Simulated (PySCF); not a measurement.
**ZnH$_{2}$Cl$_{2}$: single-point calculation**

- system: ZnH$_{2}$Cl$_{2}$
- method: RKS B3LYP-D4/6-31G, density fitting (PySCF 2.14.0)

The geometry is the reactant side of a reaction. The reaction was set up to form Zn1–H5 and Cl2–H4 and to break Zn1–Cl2 and H4–H5 (atoms counted from 1 in the order of the input); sticks are drawn by distance alone. The run did not end well. The geometry comes from this level: PBE0-D4/def2-TZVP.

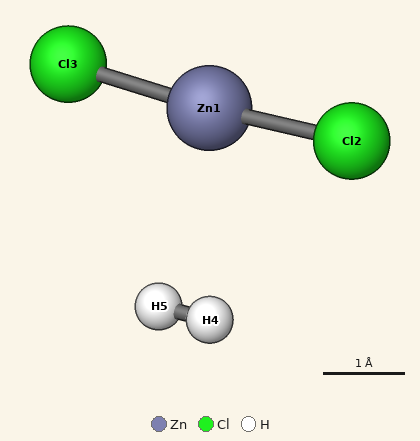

**Figure 1.** The structure (ball-and-stick view, seen at a tilt; atoms are numbered from 1 in the order of the input). Sticks mark near contacts.

Input
```python
import json, numpy as np
from pyscf import gto, scf, dft, mp, cc
EV, BOHR = 27.211386245988, 0.529177210903
mol = gto.M(atom="""
Zn -0.310446 -0.589942 -0.767646
Cl 0.391941 -2.315468 0.175965
Cl -1.056704 1.052768 -1.818812
H 0.647583 0.656882 1.415524
H 0.391403 1.265805 1.060439
""", basis="6-31g", charge=0, spin=0, max_memory=8670, verbose=0)
def mean_field(mol, dm=None):
    mf = dft.RKS(mol, xc="b3lypg").density_fit()
    mf.conv_tol = 1e-9; mf.grids.level = 4
    mf.kernel(dm0=dm)
    if not mf.converged: mf = mf.newton().run(mf.mo_coeff, mf.mo_occ)
    assert mf.converged
    return mf
def d4(mol):
    from pyscf.dispersion.dftd4 import DFTD4Dispersion
    real = gto.M(atom=[(mol.atom_pure_symbol(i), mol.atom_coord(i)) for i in range(5)], unit='B', charge=mol.charge, spin=None, basis='def2-svp', verbose=0)
    r = DFTD4Dispersion(real, xc="b3lyp", atm=True).get_dispersion(grad=True); return r["energy"], r["gradient"]
def energy_and_gradient(mol, dm=None):
    mf = mean_field(mol, dm); e, g = d4(mol)
    return mf, (mf.e_tot + e) * EV, (mf.nuc_grad_method().kernel()[:5] + g) * EV / BOHR
out = {}
mf = mean_field(mol); e = d4(mol)[0]
out.update(energy=(mf.e_tot + e) * EV, converged=True, dispersion=e * EV)
out['s2'] = mf.spin_square()[0]; out['nelec'] = mol.nelec
print(f"Total energy {out['energy']:.6f} eV, <S^2> {out['s2']:.4f}")
json.dump(out, open("out.json", "w"), default=float)
```

Run on 4 threads of Arm Neoverse V1, 23 GiB of memory available, shared host.

Launch command:
```bash
OMP_NUM_THREADS=4 python run.py
```

What the program printed
```
Some elements are not found in the specified auxiliary basis set cc-pvdz-jkfit.
To proceed, you can generate even-tempered Gaussian (ETB) functions for the missing elements.
Three routines are available for this system:
1. PySCF's built-in basis generation function
    mf.with_df.auxbasis = pyscf.df.make_auxbasis(mol)
2. ORCA recommended AutoAux ETB
    mf.with_df.auxbasis = pyscf.df.autoaux(mol)
3. Gaussian package recommended ETB
    mf.with_df.auxbasis = pyscf.df.autoabs(mol)

pyscf.lib.exceptions.BasisNotFoundError: Basis set not found for Zn

During handling of the above exception, another exception occurred:

KeyError: 'Basis set cc-pvdz-jkfit does not exist'

During handling of the above exception, another exception occurred:

pyscf.lib.exceptions.BasisNotFoundError: Basis set not found for Zn in cc-pvdz-jkfit
```

Outcome

```json
{"quantity": "outcome", "value": "ended with an error"}
{"quantity": "wall time", "value": "1.1 s (CPU time 1.4 s)"}
{"quantity": "peak memory", "value": "0.3 GiB"}
```

What went wrong

The run ended with an error.
